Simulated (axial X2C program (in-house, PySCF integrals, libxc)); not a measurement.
**Run report: FrB⁻, relativistic diatomic calculation**

FrB⁻, single determinant with M_S = 3/2 and |Λ| = 0. Level asked for: HF, spin-free X2C-1e, Fr dyall-acv3z, B dyall-av3z (cores contracted) (axial X2C program (in-house, PySCF integrals, libxc)).

## Input
```
{"zs": [87, 5], "q": -1, "bas": ["dyall-acv3z", "dyall-av3z"], "levels": ["PBE0", "HF", "BHandHLYP"], "cc": true, "r0": 3.08, "thr": -2.0, "nmax": 90, "npts": 10, "nst": 2, "ntry": 6}
```

The line is the task of a batch: nuclear charges, charge, bases, the levels to run, a first guess of the distance and further settings. This report covers HF without spin-orbit coupling. The log is that of the reference distance 2.948 Å.

Hardware: 1 thread of Arm Neoverse V1, 24 GiB of memory available, shared host.

Launched within a batch (the task file carries these settings):
```bash
python <driver script> task.json out
```

## Output
```
spin-free X2C-1e  HF
basis functions 248  fitting functions 1282  grid points 5087
iter        total energy     max residual
   1     -24283.365278303     7.57e-01
   2     -24283.399544110     1.13e-02
   3     -24283.401529762     3.14e-02
   4     -24283.402081218     1.09e-02
   5     -24283.402206887     1.73e-03
   6     -24283.402271898     5.48e-03
   7     -24283.402298291     2.29e-03
   8     -24283.402310712     5.23e-04
   9     -24283.402315298     9.76e-04
  10     -24283.402317491     5.04e-04
  11     -24283.402318447     8.04e-05
  12     -24283.402318962     2.55e-04
  13     -24283.402319291     2.22e-04
  14     -24283.402319568     5.02e-05
  15     -24283.402319814     1.13e-04
  16     -24283.402320005     1.56e-04
  17     -24283.402320122     8.82e-05
  18     -24283.402320170     1.89e-05
  19     -24283.402320182     1.99e-05
  20     -24283.402320185     1.18e-05
  21     -24283.402320185     2.07e-06
converged
one-electron -33252.81532691  Coulomb 9327.50871442  exact exchange -436.17986195  xc functional 0.00000000  nuclear repulsion 78.08415426
correlated 13  virtual 323  natural virtual 89  E(MP2) -0.215523323  MP2 remainder -0.013301774
iter   CCSD correlation   residual
   1     -0.224793795   1.28e-01
   2     -0.233442495   5.08e-02
   3     -0.234169904   1.87e-02
   4     -0.234313168   8.57e-03
   5     -0.234365778   3.85e-03
   6     -0.234369601   1.91e-03
   7     -0.234375616   7.62e-04
   8     -0.234375361   2.29e-04
   9     -0.234374363   9.11e-05
  10     -0.234374338   4.26e-05
  11     -0.234374216   2.34e-05
  12     -0.234374349   1.35e-05
  13     -0.234374408   7.78e-06
  14     -0.234374441   3.68e-06
  15     -0.234374441   1.68e-06
(T) -0.008203549145475084  T1 0.0301  D1 0.0970  max T2 0.082
```

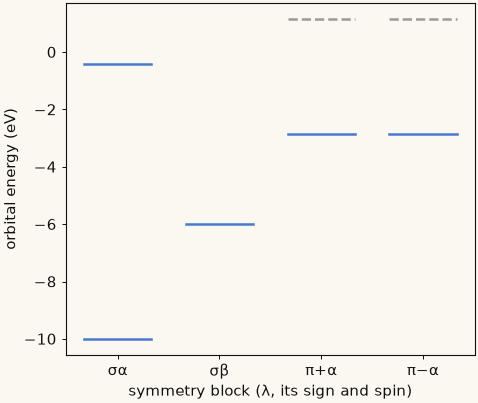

**Figure 1.** Orbital energies near the frontier at 2.95 Å, filled (solid) and empty (dashed); a label such as π−α means λ = −1 and α spin. The highest filled orbital (σα; 62 % Fr s, 32 % Fr p) lies at −0.40 eV, the lowest empty one (π−α; 100 % Fr p) at 1.16 eV.

## What the run reported

| quantity | value |
| --- | --- |
| outcome | not converged in a step after the SCF shown |
| largest ⟨S²⟩ along the curve | 3.76 |
| wall time | 9.2 s |
| peak memory | 0.93 GiB |

## What went wrong

The SCF whose log is shown converged, but a later step did not. The run therefore gave no full result. Hartree–Fock lacks correlation, so it usually binds too weakly.
